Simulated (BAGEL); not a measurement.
# C2H2F2N (SMILES [N]=CC(F)F) at ROHF/def2-SVP (density fitting with qzvpp-jkfit)

Aim: the energy change on altering one bond length of C2H2F2N at ROHF/def2-SVP (density fitting with qzvpp-jkfit), from 2 runs. 

The calculation is run with BAGEL 1.2.2.

2 further runs of the same task are left out: 2 that didn't finish.

**1. The molecule**

C2H2F2N: 7 atoms, total charge 0, spin state doublet. SMILES: `[N]=CC(F)F`. The coordinates come from a GFN2-xTB relaxation. This is one conformer, not always the lowest.

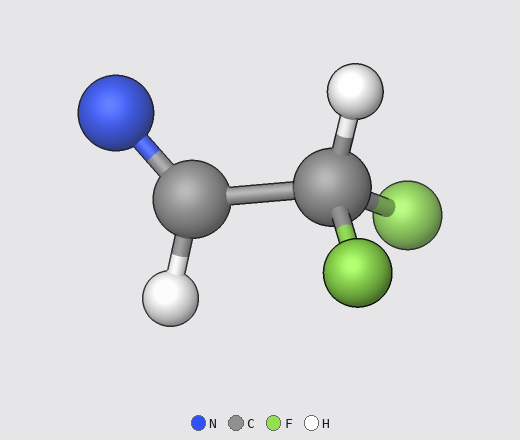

Viewed from a chosen angle; nitrogen blue, carbon grey, fluorine green, hydrogen white.

**2. A single-point energy at ROHF/def2-SVP (density fitting with qzvpp-jkfit)**

Input file calc.json:

```json
{ "bagel" : [

{
  "title" : "molecule",
  "basis" : "svp",
  "df_basis" : "qzvpp-jkfit",
  "angstrom" : "true",
  "geometry" : [
    { "atom" : "N", "xyz" : [      -1.638150,      -0.341370,       0.947220 ] },
    { "atom" : "C", "xyz" : [      -0.537090,       0.118090,       0.730370 ] },
    { "atom" : "C", "xyz" : [       0.302020,      -0.122310,      -0.538340 ] },
    { "atom" : "F", "xyz" : [       1.420570,      -0.798070,      -0.210930 ] },
    { "atom" : "F", "xyz" : [       0.691350,       1.060850,      -1.050950 ] },
    { "atom" : "H", "xyz" : [       0.011800,       0.768310,       1.426030 ] },
    { "atom" : "H", "xyz" : [      -0.250490,      -0.685480,      -1.303410 ] }
  ]
},

{
  "title" : "rohf",
  "nopen" : 1
},

{
  "title" : "print",
  "file" : "orbitals.molden",
  "orbitals" : "true"
}

]}
```

Started as:

```bash
BAGEL_NUM_THREADS=1 BAGEL calc.json > calc.out
```

Log:

```text
* using 1 threads per process

  ===============================================================
  ===============================================================

  *** Geometry ***

  { "atom" : "N", "xyz" : [     -3.095655,     -0.645096,      1.789986 ] },
  { "atom" : "C", "xyz" : [     -1.014953,      0.223158,      1.380199 ] },
  { "atom" : "C", "xyz" : [      0.570735,     -0.231132,     -1.017315 ] },
  { "atom" : "F", "xyz" : [      2.684488,     -1.508134,     -0.398600 ] },
  { "atom" : "F", "xyz" : [      1.306462,      2.004716,     -1.986008 ] },
  { "atom" : "H", "xyz" : [      0.022299,      1.451895,      2.694806 ] },
  { "atom" : "H", "xyz" : [     -0.473357,     -1.295369,     -2.463088 ] },

  Number of auxiliary basis functions:      417

  Since a DF basis is specified, we compute 2- and 3-index integrals:
    o Being stored without compression. Storage requirement is 0.021 GB

  Number of basis functions:       80
  Number of electrons      :       39

    * METHOD: MOLECULE                             0.16

  *** Open-shell HF ***

  === Nuclear Repulsion ===
   166.6113645121

      * DIIS with orbital gradients will be used.

  === ROHF iteration (svp) ===
      0       -329.64639154          0.04157547           0.09
      1       -329.79431925          0.03048272           0.08
      2       -329.85169323          0.02085770           0.08
      3       -329.89880483          0.00241370           0.09
      4       -329.90129489          0.00130765           0.09
      5       -329.90201792          0.00032021           0.09
      6       -329.90217863          0.00006853           0.08
      7       -329.90223393          0.00002538           0.08
      8       -329.90223644          0.00001087           0.09
      9       -329.90223726          0.00000587           0.09
     10       -329.90223765          0.00000430           0.09
     11       -329.90223758          0.00000249           0.09
     12       -329.90223763          0.00000068           0.09
     13       -329.90223765          0.00000024           0.09
     14       -329.90223768          0.00000013           0.09
     15       -329.90223768          0.00000006           0.09
     16       -329.90223768          0.00000003           0.09
     17       -329.90223768          0.00000002           0.09
     18       -329.90223768          0.00000001           0.09
    * SCF iteration converged.

    * S^2 (ROHF) is 0.7500

    * Permanent dipole moment:
           (   -0.052922,    -0.086101,     0.064996) a.u.

    * METHOD: ROHF                                 1.74

    * METHOD: PRINT                                0.02

  ===============================================================
```

Wall time 2 s (1 thread of Arm Neoverse V1, shared host); peak memory 0.097 GiB.

**3. The distorted shape at the same level**

Input file calc.json:

```json
{ "bagel": [

{
  "title": "molecule",
  "basis": "svp",
  "df_basis": "qzvpp-jkfit",
  "angstrom": true,
  "geometry": [
    { "atom": "N", "xyz": [      -1.803291,      -0.410282,       0.979744 ] },
    { "atom": "C", "xyz": [      -0.537090,       0.118090,       0.730370 ] },
    { "atom": "C", "xyz": [       0.302020,      -0.122310,      -0.538340 ] },
    { "atom": "F", "xyz": [       1.420570,      -0.798070,      -0.210930 ] },
    { "atom": "F", "xyz": [       0.691350,       1.060850,      -1.050950 ] },
    { "atom": "H", "xyz": [       0.011800,       0.768310,       1.426030 ] },
    { "atom": "H", "xyz": [      -0.250490,      -0.685480,      -1.303410 ] }
  ]
},

{ "title": "rohf", "nopen": 1 },

{ "title": "print", "file": "orbitals.molden", "orbitals": true }

]}
```

Started as:

```bash
BAGEL_NUM_THREADS=1 BAGEL calc.json > calc.out
```

Log:

```text
* using 1 threads per process

  ===============================================================
  ===============================================================

  *** Geometry ***

  { "atom" : "N", "xyz" : [     -3.407726,     -0.775321,      1.851448 ] },
  { "atom" : "C", "xyz" : [     -1.014953,      0.223158,      1.380199 ] },
  { "atom" : "C", "xyz" : [      0.570735,     -0.231132,     -1.017315 ] },
  { "atom" : "F", "xyz" : [      2.684488,     -1.508134,     -0.398600 ] },
  { "atom" : "F", "xyz" : [      1.306462,      2.004716,     -1.986008 ] },
  { "atom" : "H", "xyz" : [      0.022299,      1.451895,      2.694806 ] },
  { "atom" : "H", "xyz" : [     -0.473357,     -1.295369,     -2.463088 ] },

  Number of auxiliary basis functions:      417

  Since a DF basis is specified, we compute 2- and 3-index integrals:
    o Being stored without compression. Storage requirement is 0.021 GB

  Number of basis functions:       80
  Number of electrons      :       39

    * METHOD: MOLECULE                             0.16

  *** Open-shell HF ***

  === Nuclear Repulsion ===
   162.5726408454

      * DIIS with orbital gradients will be used.

  === ROHF iteration (svp) ===
      0       -329.63845244          0.03934436           0.08
      1       -329.77391126          0.02872872           0.08
      2       -329.82114528          0.02086162           0.08
      3       -329.86840857          0.00225290           0.08
      4       -329.86977140          0.00124029           0.08
      5       -329.87017115          0.00016377           0.08
      6       -329.87023763          0.00005155           0.08
      7       -329.87024929          0.00002814           0.08
      8       -329.87025001          0.00001647           0.08
      9       -329.87025059          0.00000995           0.08
     10       -329.87025072          0.00000598           0.08
     11       -329.87025066          0.00000353           0.08
     12       -329.87025063          0.00000172           0.08
     13       -329.87025064          0.00000072           0.08
     14       -329.87025070          0.00000046           0.08
     15       -329.87025070          0.00000034           0.08
     16       -329.87025070          0.00000025           0.08
     17       -329.87025070          0.00000013           0.08
     18       -329.87025070          0.00000006           0.08
     19       -329.87025070          0.00000003           0.08
     20       -329.87025070          0.00000002           0.08
     21       -329.87025070          0.00000001           0.08
     22       -329.87025070          0.00000001           0.08
    * SCF iteration converged.

    * S^2 (ROHF) is 0.7500

    * Permanent dipole moment:
           (   -0.113419,    -0.108163,     0.081505) a.u.

    * METHOD: ROHF                                 2.02

    * METHOD: PRINT                                0.02

  ===============================================================
```

Run time: 2.3 s. Hardware: 1 thread of Arm Neoverse V1, shared host; peak memory 0.097 GiB.

**4. Results**

Level: ROHF/def2-SVP (density fitting with qzvpp-jkfit).

```
                                                         quantity          value
                                        first shape: total energy  -329.90224 Eh
                                       first shape: dipole moment         0.31 D
                                                first shape: ⟨S²⟩          0.750
                                    distorted shape: total energy  -329.87025 Eh
                                   distorted shape: dipole moment         0.45 D
                                            distorted shape: ⟨S²⟩          0.750
energy change with the N1–C2 bond stretched from 1.213 to 1.394 Å       0.870 eV
```

What this shows: With the N1–C2 bond stretched from 1.213 to 1.394 Å the energy rises by 0.87 eV (20.1 kcal/mol). The first shape isn't relaxed at this level, so the change isn't measured from a minimum.
